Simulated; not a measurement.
**wB97M-V/cc-pVTZ run of HCN (hydrogen cyanide)**

What is the electronic atomisation energy of HCN (hydrogen cyanide) at wB97M-V/cc-pVTZ? 

Program for the calculation: unnamed code.

49 further runs of the same task are left out: 4 that didn't finish, 45 set aside as unsound or not needed.

### 1 Starting point

HCN: 3 atoms, total charge 0, spin state singlet. As SMILES, `C#N`. The coordinates come from a PBE0-D4/def2-TZVP relaxation.

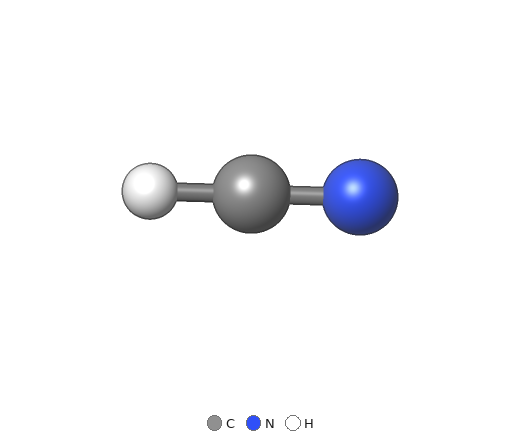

The structure, seen from a chosen angle (carbon grey, nitrogen blue, hydrogen white).

### 2 A single-point energy at wB97M-V/cc-pVTZ

run.yaml

```yaml
crystal:
  periodic: [false, false, false]
  atoms:
    - {symbol: C, position_ang: [-0.005600, -0.024400, -0.005600]}
    - {symbol: "N", position_ang: [0.252000, 1.061000, 0.255200]}
    - {symbol: H, position_ang: [-0.246400, -1.036600, -0.249500]}
basis:
  gaussian:
    orbitals: cc-pVTZ
hamiltonian:
  xc: {name: wB97M-V}
accuracy: high
output: {orbitals: {seedname: orbitals}}
```

On the command line:

```
$ dft run run.yaml --threads 1 --pin off --max-ram 3480MiB --events-out events.jsonl --progress --plain --runs-dir runs
```

Output:

```text
Warning: RAYON_NUM_THREADS=1 ignored (pool sized by the plan → 1); use --threads N
Functional definition: wB97M-V
  name "wB97M-V"
  parameter omega = 0.3/bohr
  parameter cx = 0.15
  parameter cx01 = 1.007
  parameter cx10 = 0.259
  parameter css00 = 0.443
  parameter css04 = -1.437
  parameter css10 = -4.535
  parameter css20 = -3.390
  parameter css43 = 4.278
  parameter cos00 = 1.000
  parameter cos10 = 1.358
  parameter cos20 = 2.924
  parameter cos21 = -8.812
  parameter cos60 = -1.390
  parameter cos61 = 9.142
  parameter b = 6.0
  parameter c = 0.01
  gx(w, u) = 1 - cx + cx01*u + cx10*w
  gss(w, u) = css00 + css04*u^4 + css10*w + css20*w^2 + css43*w^4*u^3
  gos(w, u) = cos00 + cos10*w + (cos20 + cos21*u)*w^2 + (cos60 + cos61*u)*w^6
  exchange = spin_sum(e_x_unif_sr(omega)*gx(b97_w, b97_u_x)) + cx*exact_x_sr(omega) + exact_x_lr(omega)
  correlation = spin_sum(e_c_pw_mod_same_spin*gss(b97_w, b97_u_same))
      + integral(e_c_pw_mod_opposite_spin*gos(b97_w_opposite, b97_u_opposite)) + vv10(b, c)
1074 factors; integrals over basis functions are off by at most 2.9e-9 eV
194 factors; integrals over basis functions are off by at most 2.4e-9 eV
mean field evaluation 1: about -2539.7756 eV, gradient 3.6e1 eV
mean field evaluation 2: about -2538.4952 eV, gradient 4.5e1 eV
mean field evaluation 4: about -2542.3228 eV, gradient 1.2e0 eV
mean field evaluation 8: about -2542.3275 eV, gradient 4.7e-3 eV
mean field evaluation 16: about -2542.3275 eV, gradient 1.8e-7 eV
mean field -2542.32745455 eV, -93.4288107034 hartree, gradient 6.7e-8 eV, S^2 0.000000; 0 other end points of the search recorded, 0 dependent functions left out
reference -2542.32745726 eV, -93.4288108029 hartree; 7, 7 occupied and 67, 67 virtual orbitals, 1074 factors
Total energy: -2542.32745726 eV, -93.4288108029 hartree
```

Wall time 9.9 s (1 thread of Arm Neoverse V1, shared host); peak memory 0.21 GiB.

### 3 The C atom, same level

molecule.yaml

```yaml
crystal:
  periodic: [false, false, false]
  atoms:
    - {symbol: C, position_ang: [0.000000, 0.000000, 0.000000]}
basis:
  gaussian:
    orbitals: cc-pVTZ
magnetization:
  spin_polarized: true
  initial_magnetization: 2
hamiltonian:
  xc: {name: wB97M-V}
accuracy: high
```

Run the same way, it converges to -37.84535 Eh (log not shown).

### 4 The H atom, same level

in.yaml

```yaml
crystal:
  periodic: [false, false, false]
  atoms:
    - symbol: H
      position_ang: [0.000000, 0.000000, 0.000000]
basis:
  gaussian:
    orbitals: cc-pVTZ
accuracy: high
magnetization:
  spin_polarized: true
  initial_magnetization: 1
hamiltonian:
  xc: {name: wB97M-V}
```

Run the same way, it converges to -0.49411 Eh (log not shown).

### 5 The N atom, same level

molecule.yaml

```yaml
crystal:
  periodic: [false, false, false]
  atoms:
    - {symbol: N, position_ang: [0.000000, 0.000000, 0.000000]}
basis:
  gaussian:
    orbitals: cc-pVTZ
magnetization:
  spin_polarized: true
  initial_magnetization: 3
hamiltonian:
  xc: {name: wB97M-V}
accuracy: high
```

Run the same way, it converges to -54.59001 Eh (log not shown).

### 6 Results

At wB97M-V/cc-pVTZ:

```
                     quantity         value
       molecule: total energy  -93.42881 Eh
        molecule: HOMO energy     -12.77 eV
        molecule: LUMO energy       2.79 eV
      molecule: HOMO–LUMO gap      15.55 eV
         C atom: total energy  -37.84535 Eh
                 C atom: ⟨S²⟩         2.002
         H atom: total energy   -0.49411 Eh
                 H atom: ⟨S²⟩         0.750
         N atom: total energy  -54.59001 Eh
                 N atom: ⟨S²⟩         3.753
electronic atomisation energy     13.588 eV
```

What this shows: Taking the molecule apart into free atoms costs 13.59 eV (1311 kJ/mol), before zero-point energy and without spin-orbit coupling.
